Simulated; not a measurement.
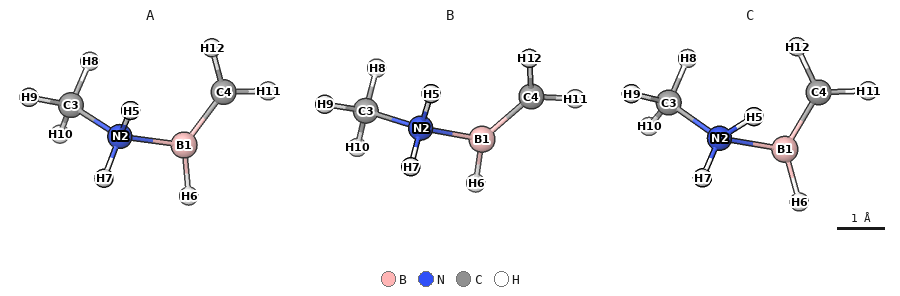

3 geometries from one relaxation of C₂H₈BN (started from a transition state, displaced along its imaginary mode), in shuffled order. A ball-and-stick model, seen face on.

These are results of an electronic-structure code, RKS PBE0-D4/def2-TZVP, not measurements. (force threshold 0.005 eV/Å; at most 200 steps)

**Put them in the order of the run, from the start to the converged end.**

C, A, B. They are steps 0, 6, 18, at +21.5 kcal/mol, +1.11 kcal/mol relative to the last. After 16 accepted moves (18 points after the start) the energy has fallen by 21.5 kcal/mol. The largest force component goes from 3 to 0.0029 eV/Å. The line search rejected the trial steps at points 4, 12 of the run, counted from 0. H12 moves most after the best rigid fit: 0.98 Å. Largest moves by element: H 0.98 Å, C 0.30 Å, N 0.24 Å, B 0.22 Å. Near-neighbour distances that change, for instance: B1–H5 1.573 → 2.117 Å, B1–N2 1.619 → 1.595 Å, N2–H5 0.996 → 1.017 Å, B1–H6 1.187 → 1.201 Å. Among the angles between lasting bonds that change: B1–N2–H5 69.3° → 106.1°, C3–N2–H5 120.8° → 110.3°, H5–N2–H7 117.2° → 106.9°. The run took 73 s on 4 threads of Intel Xeon @ 2.50GHz (shared host).
